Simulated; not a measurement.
# Stretching a chain: linear W chain

Runs of a linear W chain, by RPBE; each point is a run of its own. Spin–orbit coupling is left out.

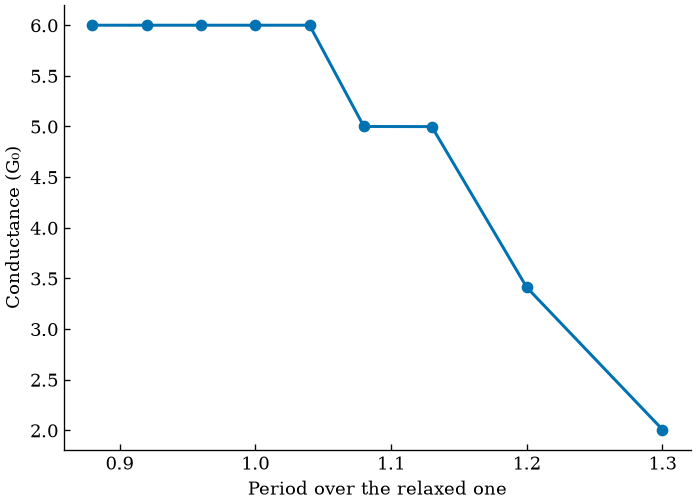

At the relaxed period the conductance is 6.00 G₀; squeezed to 0.88 of it the chain has 6.00 and drawn out to 1.30 it has 2.01. The sizes of the chain's magnetic moments add up to 0.0 μB a cell at 0.88 and 4.7 at 1.3. They change most between 1.04 and 1.08, from 0.0 to 2.0 μB, where the conductance goes from 6.00 to 5.00 G₀; runs started from other moments may change elsewhere. The atoms stay evenly spaced along the axis here, where a real chain might bend, pair up or break. The values count the open channels of a perfect chain, without contacts. Thermal smearing or an odd number of channels over both spins keeps some of them from being whole numbers.

| Period over the relaxed one | Conductance (G₀) |
| --- | --- |
| 0.88 | 6.00 |
| 0.92 | 6.00 |
| 0.96 | 6.00 |
| 1 | 6.00 |
| 1.04 | 6.00 |
| 1.08 | 5.00 |
| 1.13 | 5.00 |
| 1.2 | 3.41 |
| 1.3 | 2.01 |

Values given without a source come from calculations.

Measured cost of this study's runs, whether or not they are used above (SCF and transmission, RPBE, spin-polarised, W, 1 atom, cutoff 420 eV), all on 4 threads of Intel Xeon Platinum 8488C (Sapphire Rapids), shared host:

| k-mesh | wall time |
| --- | --- |
| 1×1×40 | 22 s |
| 1×1×38 | 20 s |
| 1×1×37 | 19 s |
| 1×1×35 | 18 s |
| 1×1×34 | 18 s |
| 1×1×33 | 25 s |
| 1×1×31 | 23 s |
| 1×1×29 | 26 s |
| 1×1×27 | 18 s |
